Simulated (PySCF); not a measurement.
**C5H2F3 (charge −1): NMR shielding calculation**

- system: C5H2F3, charge −1
- method: GIAO PBE0/pcSseg-1 NMR shielding, non-relativistic, IEF-PCM dichloromethane (PySCF 2.14.0)

The geometry comes from this level: PBE0-D3(BJ)/def2-SVP. It belongs to a series of runs on one base structure; here: solvent dichloromethane. Figures and captions count atoms from 1; the log counts them from 0 in places.

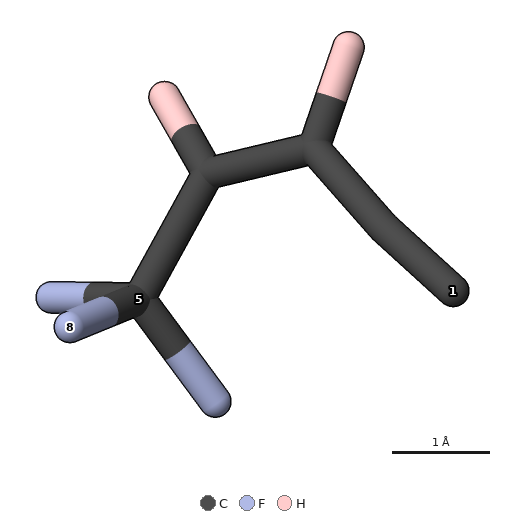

Figure 1. The structure (stick view, seen at a tilt; atoms are numbered from 1 in the order of the input).

**The input**
```
{"job": {"kind": "nmr", "xc": "PBE0", "basis": "pcSseg-1", "solvent": "dichloromethane", "pop": false}, "charge": -1, "multiplicity": 1}
C      2.677710    -1.509685     0.102177
C      1.870036    -0.547790     0.020719
C      1.071295     0.595477    -0.074142
C     -0.285501     0.737520    -0.082171
C     -1.259627    -0.366474     0.042816
F     -2.514861     0.087060    -0.216664
F     -1.055215    -1.393713    -0.793433
F     -1.327684    -0.909332     1.278716
H      1.610965     1.555698    -0.156683
H     -0.737178     1.729815    -0.142820
```

The first line tells a small driver script what to run in PySCF; the rest is the geometry in Å.

Hardware: 1 CPU thread, shared host.

Launched with:
```bash
OMP_NUM_THREADS=1 python <driver script> task.json out
```

**Output**
```
coarse grid: 9928 points
cycle   1  E = -490.4666389039  dE =  1.090e+00  |g| = 9.481e-01  |ddm| = 3.178e+00
cycle   2  E = -490.2747014474  dE =  1.919e-01  |g| = 1.413e+00  |ddm| = 4.090e+00
cycle   3  E = -490.6416186266  dE = -3.669e-01  |g| = 1.669e-01  |ddm| = 2.757e+00
cycle   4  E = -490.6475537365  dE = -5.935e-03  |g| = 7.748e-02  |ddm| = 2.927e-01
cycle   5  E = -490.6489430146  dE = -1.389e-03  |g| = 3.165e-02  |ddm| = 1.945e-01
cycle   6  E = -490.6491799482  dE = -2.369e-04  |g| = 6.999e-03  |ddm| = 6.956e-02
cycle   7  E = -490.6491916709  dE = -1.172e-05  |g| = 1.915e-03  |ddm| = 8.608e-03
cycle   8  E = -490.6491925849  dE = -9.140e-07  |g| = 3.966e-04  |ddm| = 2.060e-03
final grid: 101600 points
cycle   9  E = -490.7167658154  dE = -3.745e-05  |g| = 6.317e-03  |ddm| = 3.440e-02
cycle  10  E = -490.7167623395  dE =  3.476e-06  |g| = 8.245e-03  |ddm| = 1.795e-02
cycle  11  E = -490.7167741943  dE = -1.185e-05  |g| = 1.039e-03  |ddm| = 5.231e-03
cycle  12  E = -490.7167744158  dE = -2.215e-07  |g| = 4.788e-04  |ddm| = 3.423e-03
cycle  13  E = -490.7167744728  dE = -5.701e-08  |g| = 1.446e-04  |ddm| = 1.174e-03
cycle  14  E = -490.7167744773  dE = -4.497e-09  |g| = 4.025e-05  |ddm| = 1.714e-04
cycle  15  E = -490.7167744777  dE = -3.834e-10  |g| = 1.478e-05  |ddm| = 5.719e-05
```

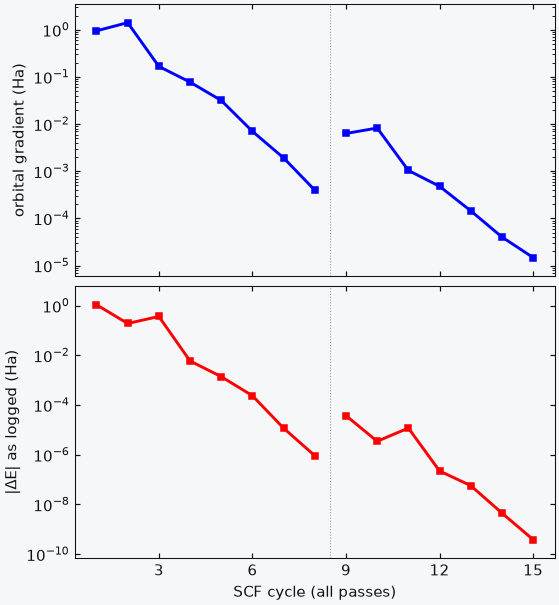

Figure 2. Convergence of the self-consistent field: orbital gradient and size of the energy change against the SCF cycle. The dotted line marks the change from a coarse to the final integration grid. The first 8 cycles use a coarse grid, the final grid takes over at cycle 9, and the field converges after 15 cycles in all.

```
converged SCF energy = -490.7167744777

GIAO shielding tensors (ppm)
atom      isotropic    diamagn.    paramagn.     s11        s22        s33       span
  0 C      -52.188     290.192    -342.380   -174.904    -97.846    116.185    291.089
  1 C       69.944     251.539    -181.595    -39.986    -31.120    280.939    320.925
  2 C       49.372     254.172    -204.799    -60.587     45.523    163.180    223.768
  3 C       66.949     257.736    -190.787    -41.184    106.617    135.414    176.597
  4 C       53.063     239.222    -186.159     49.633     52.086     57.470      7.836
  5 F      248.217     473.279    -225.063    171.572    212.753    360.324    188.752
  6 F      253.826     475.458    -221.632    174.466    248.159    338.853    164.388
  7 F      241.978     475.314    -233.336    165.939    221.634    338.362    172.423
  8 H       25.138      28.396      -3.258     21.583     26.048     27.784      6.202
  9 H       26.040      30.830      -4.789     23.836     25.068     29.217      5.382
```

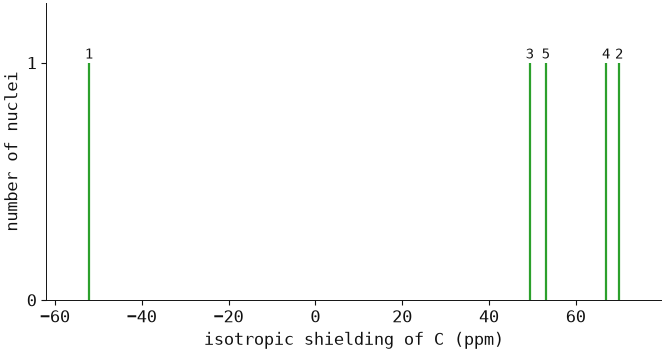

Figure 3. Isotropic shieldings of the carbon nuclei in this fixed geometry, labelled by atom number; shielding grows to the right, so chemical shift grows to the left. The least shielded is C1 (−52.2 ppm), the most shielded C2 (69.9 ppm).

**Summary**

- outcome: converged
- total energy: −490.716774 hartree
- HOMO: −5.71 eV
- LUMO: −0.49 eV
- isotropic shielding, C: −52.2 to 69.9 ppm
- isotropic shielding, F: 242.0 to 253.8 ppm
- isotropic shielding, H: 25.1 to 26.0 ppm
- wall time: 15 s
- peak memory: 0.8 GiB

Hardware used: one thread of Intel Xeon Platinum 8488C. The machine was shared with other jobs.
